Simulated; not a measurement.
## Run report: Au, single-point calculation

The run: single-point calculation of Au (2 atoms in the cell). Method and program: DFT, LDA, plane waves, PAW, no spin polarisation.

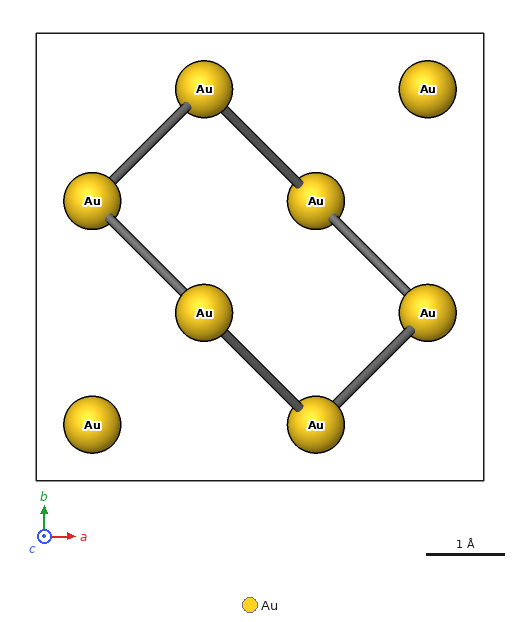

The structure as given in the input (ball-and-stick view of the cell 4 times as large as that of the calculation, set on its symmetry axes, along the c axis). An atom can appear more than once, as a periodic image.

Input
```yaml
crystal:
  lattice:
    - [0.0, 2.893989195, 2.893989195]
    - [2.893989195, 0.0, 2.893989195]
    - [2.893989195, 2.893989195, 0.0]
  atoms:
    - { symbol: Au, position: [-0.125, -0.125, -0.125] }
    - { symbol: Au, position: [0.125, 0.125, 0.125] }
kpoints:
  mp_grid: { grid: [12, 12, 12] }
scf:
  occupations: { method: fermi_dirac, width: 0.1 }
  eigensolver: { kind: davidson }
hamiltonian:
  xc: lda
  pseudopotentials: { kind: paw }
output:
  forces: true
  stress: true
  eigenvalues: true
  populations: true
  write_density: true
  write_potential: true
  elf: true
  volumetric_format: npy
basis:
  precision: f64
```

Run on 1 thread of Arm Neoverse V2, 112 GiB of memory available, shared host.

Run as:
```bash
dft run input.yaml --threads 1 --pin off --max-ram 2048MiB --backend cpu --events-out ev --progress --plain --runs-dir out
```

What the program printed
```
Engine: dft, aarch64-unknown-linux-gnu
Pseudopotentials: kind: paw
Pseudopotential: Au, paw, valence charge 19, recommended cutoff 420 eV (normal), Au.paw
Functional definition: SPW92
  exchange = slater_x
  correlation = pw_c
Crystal: 2 atoms, lattice volume = 48.475 Å³
Basis set: ecut = 420 eV, 941 PW (Γ)
Bands: 23, of which v1, the nominal top of the filled ones, is band 19 counted from 1 (18 counted from 0)
Symmetry: 48 space group operations
Space group: Fd-3m (ITA 227), of the structure as read, at distance tolerance 3.6e-5 Å
k-points: 72 of 1728
Non-local potential: Au, projectors of the file, l = 0: 3, l = 1: 2, l = 2: 2, l = 3: 1
PAW form: soft (Blöchl's): semilocal exchange-correlation on the pseudo side does not see the compensation charge
PAW frozen core: Au, regenerated for the run's functional, and the local potential with it (the file was generated under x = pbe(κ = 0.804, μ = 0.2195149727645171), c = pbe(β = 0.06672455060314922))
PAW one-centre angular grid: Au, 590 points (default); XC on 64 Gauss nodes
Initial density: superposition of atomic densities (neutral atoms: chi_scale 0, normalization atom), corrected by the library's trained network
Initial wavefunctions: pseudopotential atomic-orbital guess
Functional: x = slater, c = lda
SCF iter   1: F=—  HF=-25727.810847 eV  |F-HF|=—  |Δ(HF+E_count)|=         —  Δρ=4.60e-3  dr2=6.61e-3  ethr=1.77e-3  ⟨swp⟩=8.9  Hψ=6979  notcnv=0
preconditioner: auto → LDOS  [metal: Δε(μ)=0.020 eV  Ē_g=9.187 eV  σ=0.100 eV  W_gap=0.05  n_scr=14 (ndim 8)  ℏωp=25.0 eV  f_vac=0.114  D(μ)=0.97/eV (n_scr^D=8)  β→1.0]
SCF iter   2: F=—  HF=-25727.810464 eV  |F-HF|=—  |Δ(HF+E_count)|=   3.83e-4  Δρ=2.70e-3  dr2=3.39e-3  ethr=1.74e-5  ⟨swp⟩=3.1  Hψ=4365  notcnv=0  defer=4
preconditioner: auto → Kerker (q_TF=auto, 2.620 Å⁻¹)  [metal: Δε(μ)=0.030 eV  Ē_g=9.240 eV  σ=0.100 eV  W_gap=0.07  n_scr=14 (ndim 8)  ℏωp=25.0 eV  f_vac=0.110  D(μ)=0.94/eV (n_scr^D=0)  β→0.5]
iter 3 solved again at ethr=2.43e-7 eV; its pass at ethr=8.93e-6 eV (dr2=9.23e-5 eV) is discarded
SCF iter   3: F=—  HF=-25727.809440 eV  |F-HF|=—  |Δ(HF+E_count)|=   1.02e-3  Δρ=6.58e-4  dr2=9.02e-5  ethr=2.43e-7  ⟨swp⟩=2.0  Hψ=6921  notcnv=0  defer=1
SCF iter   4: F=—  HF=-25727.809430 eV  |F-HF|=—  |Δ(HF+E_count)|=   1.04e-5  Δρ=1.01e-4  dr2=8.96e-6  ethr=2.37e-7  ⟨swp⟩=3.0  Hψ=3201  notcnv=0  defer=1
SCF iter   5: F=—  HF=-25727.809431 eV  |F-HF|=—  |Δ(HF+E_count)|=   8.40e-7  Δρ=5.00e-5  dr2=8.78e-7  ethr=2.36e-8  ⟨swp⟩=3.0  Hψ=3793  notcnv=0  defer=1
SCF iter   6: F=-25727.809431 eV  HF=-25727.809431 eV  |F-HF|=7.45e-9  |Δ(HF+E_count)|=   1.80e-7  Δρ=5.95e-6  dr2=1.42e-8  ethr=2.31e-9  ⟨swp⟩=3.0  Hψ=3823  notcnv=0
SCF 1 converged in 6 iterations: F = -25727.809431 eV  dr2 = 1.42e-8
  Residual-converged pass: ⟨swp⟩=6.0  Hψ=7300  notcnv=0  max |occ|·‖R‖ = 9.7e-9 eV (tolerance 1.0e-8 eV)  dr2=1.43e-8  dr2_onsite=9.20e-10  max |Δocc| = 4.5e-9
  greatest PAW one-centre occupation: 1.002 electrons in one spin orbital (limit 2), on the Au atom at site 1 (counted from 0), in its partial waves of l = 0
SCF converged after 6 iterations
Free energy (F): -25727.809431 eV
Harris-Foulkes:  -25727.809431 eV  (|F-HF|=7.45e-9)
Internal energy: -25727.779088 eV  (E = F + TS)
E sigma→0 (E₀):  -25727.794259 eV
Entropy (-TS):   -0.030343 eV (-15.171 meV/atom)
Fermi energy:    12.140661 eV
--- Per-component energies (eV) ---
  E_band       = -713.610575
  E_kinetic    = 1213.522271
  E_local      = -5128.308069  (includes V_loc(G=0)·N_el)
  E_nonlocal   = 162.501765
  E_hartree    = 2161.875488
  E_xc         = -452.700365
  E_vxc        = -549.061012  (∫ρ·V_xc dr)
  E_paw        = -18847.752410  (= ΣΔE_a)
  E_vpaw       = -736.022245  (= ΣTr[D̂ρ^β])
  E_aug_tail   = 0.002604  (compensation charges beyond the density's cutoff)
  E_ewald      = -4837.965806
  E_core_change = 1.045435  (= ΣΔE_core)
  E_smearing   = -0.030343  (= −TS)
  E_closure    = -0.000000  (closes the sum)
  Σ components = -25727.809431   (vs F -25727.809431, Δ=0.00e0)
--- Forces (eV/Å), atoms counted from 1 ---
  atom   1  Au     0.00000000    -0.00000000    -0.00000000
  atom   2  Au    -0.00000000     0.00000000     0.00000000
  max |Σ_I F_I| component: 3.70e-17 eV/Å
--- Stress (GPa, compression-positive) ---
        8.482000      -0.000000       0.000000
       -0.000000       8.482000      -0.000000
       -0.000000      -0.000000       8.482000
  P = ⅓ Tr σ = 8.4820 GPa (84.820 kbar)
--- Band table (eV; the first three rows and the last of 72) ---
  k-point 0: bands = ["-92.8987", "-92.8353", "-44.3594", "-44.3594", "-44.3594", "-44.0645", "-44.0645", "-44.0645", "4.9152", "7.1386", "7.1386", "7.1927", "7.1927", "7.1927", "9.4920", "9.4920", "9.4920", "10.9388", "10.9388", "21.9637", "22.4159", "22.9458", "22.9458"]
  k-point 1: bands = ["-92.8979", "-92.8361", "-44.3613", "-44.3613", "-44.3581", "-44.0659", "-44.0626", "-44.0626", "5.0128", "7.0159", "7.0159", "7.1847", "7.3459", "7.3459", "9.4565", "9.4801", "9.4801", "10.9391", "10.9391", "20.6242", "22.0526", "22.3305", "22.3305"]
  k-point 2: bands = ["-92.8956", "-92.8384", "-44.3663", "-44.3663", "-44.3546", "-44.0699", "-44.0575", "-44.0575", "5.2901", "6.9248", "6.9248", "7.1641", "7.5092", "7.5092", "9.3820", "9.4678", "9.4678", "10.9323", "10.9323", "18.4493", "21.4616", "21.4616", "21.8302"]
  k-point 71: bands = ["-92.8670", "-92.8670", "-44.4116", "-44.4116", "-44.2133", "-44.2133", "-44.0123", "-44.0123", "6.5916", "6.5916", "7.2117", "7.2117", "8.4315", "8.4315", "8.7208", "8.7208", "11.2240", "11.2240", "12.4662", "12.4662", "14.8141", "14.8141", "24.4164"]
--- Löwdin populations: 2 sites ---
  site symbol       q [e]
     0     Au     18.8823
     1     Au     18.8823
  spilling = 0.006195 (of n_electrons = 38.000000)
```

File populations.tsv
```
# site	symbol	l	j	q
# orbitals = lowdin
# n_electrons = 38.000000
# spilling = 0.006195
0	Au	0_5S	-	1.992390
0	Au	0_6S	-	1.168714
0	Au	1_5P	-	5.995869
0	Au	2_5D	-	9.725316
1	Au	0_5S	-	1.992390
1	Au	0_6S	-	1.168714
1	Au	1_5P	-	5.995869
1	Au	2_5D	-	9.725316
```

File rho_z.tsv
```
# z_ang	rho[e/angstrom^3]
# format = dft-planar-average/11
# lattice	0.000000000	2.893989195	2.893989195
# lattice	2.893989195	0.000000000	2.893989195
# lattice	2.893989195	2.893989195	0.000000000
# sites	2
# site	79	-0.723497299	-0.723497299	-0.723497299
# site	79	0.723497299	0.723497299	0.723497299
0.000000	1.465924e0
0.136424	1.461670e0
0.272848	1.444329e0
0.409272	1.405030e0
0.545696	1.334495e0
0.682120	1.222216e0
0.818544	1.064441e0
0.954968	8.745165e-1
1.091392	6.770215e-1
1.227816	4.940067e-1
1.364240	3.420795e-1
1.500664	2.333534e-1
1.637088	1.682820e-1
1.773511	1.336905e-1
1.909935	1.156695e-1
2.046359	1.095948e-1
2.182783	1.156695e-1
2.319207	1.336905e-1
2.455631	1.682820e-1
2.592055	2.333534e-1
2.728479	3.420795e-1
2.864903	4.940067e-1
3.001327	6.770215e-1
3.137751	8.745165e-1
3.274175	1.064441e0
3.410599	1.222216e0
3.547023	1.334495e0
3.683447	1.405030e0
3.819871	1.444329e0
3.956295	1.461670e0
```

File v_z.tsv
```
# z_ang	v_es[eV]	v_tot[eV]
# format = dft-planar-average/11
# xc	lda
# density_cutoff_ev	1680
# datasets	Au=:simpson_from_first_knot:soft:shift=-2212237
# lattice	0.000000000	2.893989195	2.893989195
# lattice	2.893989195	0.000000000	2.893989195
# lattice	2.893989195	2.893989195	0.000000000
# sites	2
# site	79	-0.723497299	-0.723497299	-0.723497299
# site	79	0.723497299	0.723497299	0.723497299
0.000000	1.331335e-1	-1.395273e1
0.136424	4.131026e-1	-1.359943e1
0.272848	1.199711e0	-1.260052e1
0.409272	2.339025e0	-1.112862e1
0.545696	3.612593e0	-9.423022e0
0.682120	4.841299e0	-7.679898e0
0.818544	6.013464e0	-5.922899e0
0.954968	7.263739e0	-4.027649e0
1.091392	8.688875e0	-1.913539e0
1.227816	1.028443e1	3.871993e-1
1.364240	1.195609e1	2.742959e0
1.500664	1.352020e1	4.930324e0
1.637088	1.476192e1	6.697406e0
1.773511	1.555915e1	7.890793e0
1.909935	1.596515e1	8.541700e0
2.046359	1.608910e1	8.748239e0
2.182783	1.596515e1	8.541700e0
2.319207	1.555915e1	7.890793e0
2.455631	1.476192e1	6.697406e0
2.592055	1.352020e1	4.930324e0
2.728479	1.195609e1	2.742959e0
2.864903	1.028443e1	3.871993e-1
3.001327	8.688875e0	-1.913539e0
3.137751	7.263739e0	-4.027649e0
3.274175	6.013464e0	-5.922899e0
3.410599	4.841299e0	-7.679898e0
3.547023	3.612593e0	-9.423022e0
3.683447	2.339025e0	-1.112862e1
3.819871	1.199711e0	-1.260052e1
3.956295	4.131026e-1	-1.359943e1
```

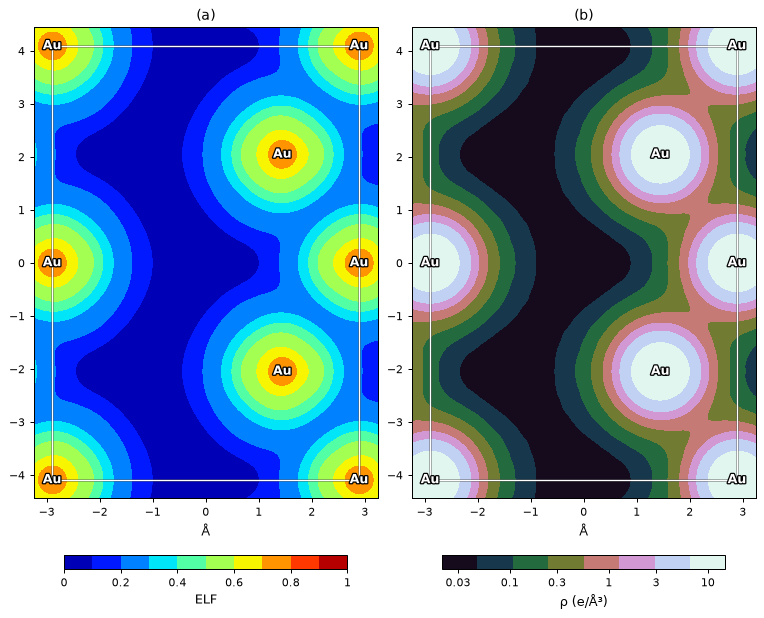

(a) ELF; (b) valence charge density (pseudo) on the (101) plane of the conventional cell. The section cuts through Au sites. Au–Au (2.51 Å): ρ is about 0.6 e/Å³ halfway; the ELF is about 0.25 at the midpoint; no shared electron pair. Away from the nuclei the density in this plane falls to 0.02 e/Å³ at its lowest. The strong features right at Au lie inside the PAW spheres (semicore, d or f shells) and say nothing about bonding. In a PAW calculation such maps are meaningful between the atoms, not at the nuclei.

Results in brief

| quantity | value |
| --- | --- |
| outcome | converged |
| space group (tolerance 0.01 Å) | Fd-3m (227) |
| electrons treated | 38 |
| free energy | −25727.8094 eV |
| Fermi energy | 12.141 eV |
| pressure | 8.48 GPa |
| largest force (length of the vector) | under 0.001 eV/Å |
| wall time | 5.4 s |
| peak memory | 0.32 GiB |

Settings chosen away from the usual ones: scf.eigensolver.kind = "davidson", basis.precision = "f64". Spin–orbit coupling is left out, which matters for Au. The cell is under a pressure of 8.5 GPa at this level, so it is not at its equilibrium volume.
